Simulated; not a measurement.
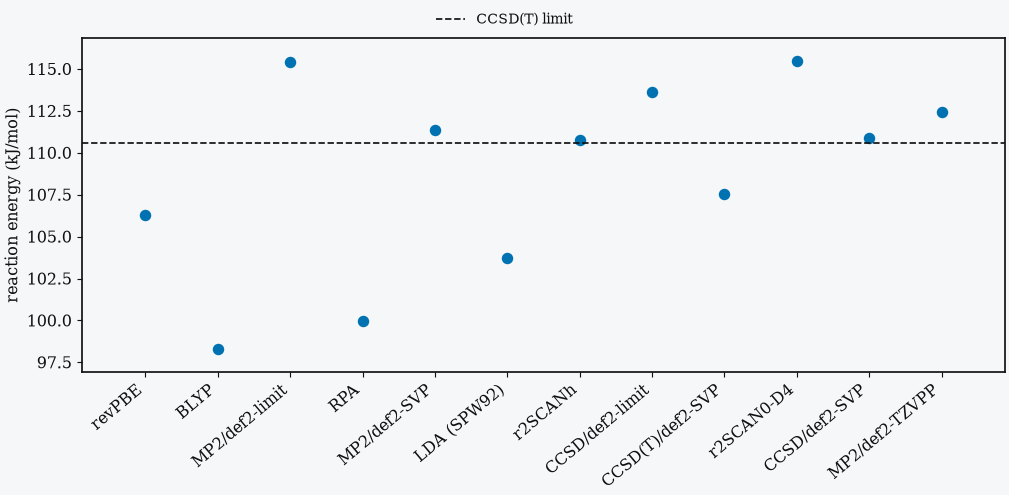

Electronic reaction energy of SiH₄TeO (O[SiH2][TeH]) + CH₃FO (OCF) → CH₃FOTe (OC(F)[TeH]) + SiH₄O (O[SiH3]) (SMILES in brackets) at several levels (functionals in def2-TZVPP unless a basis is named), isolated molecules at PBE0-D4 triple-zeta geometries, minima by their frequencies, no zero-point or thermal terms. The line is frozen-core CCSD(T) at the basis limit (MP2 extrapolated from triple and quadruple zeta, plus CCSD(T) less MP2 in a smaller set). RPA holds a correlation term that converges slowly with the basis, so part of the distance to the limit is basis error. No dispersion term is added to revPBE, BLYP and r2SCANh. The distance of MP2/def2-SVP, CCSD(T)/def2-SVP, CCSD/def2-SVP and MP2/def2-TZVPP to the limit includes basis error. Core potentials past Kr.

Which level comes closest to the line (CCSD(T) limit), and which misses most?

Answer. Closest r2SCANh (110.7 kJ/mol), against 110.6 kJ/mol; farthest BLYP (98.3 kJ/mol).

Give the values.

Answer.
```csv
level,kJ/mol,less CCSD(T) limit
revPBE,106.3,−4.3
BLYP,98.3,−12.3
MP2/def2-limit,115.4,4.9
RPA,100.0,−10.6
MP2/def2-SVP,111.4,0.8
LDA (SPW92),103.8,−6.8
r2SCANh,110.7,0.2
CCSD/def2-limit,113.7,3.1
CCSD(T)/def2-SVP,107.5,−3.0
r2SCAN0-D4,115.4,4.9
CCSD/def2-SVP,110.9,0.3
MP2/def2-TZVPP,112.4,1.8
CCSD(T) limit,110.6,0.0
```

Note: outer-core shells are correlated without core-valence functions, which makes the correlated values less sure; spin-orbit coupling is left out, and with Te it can shift these values.
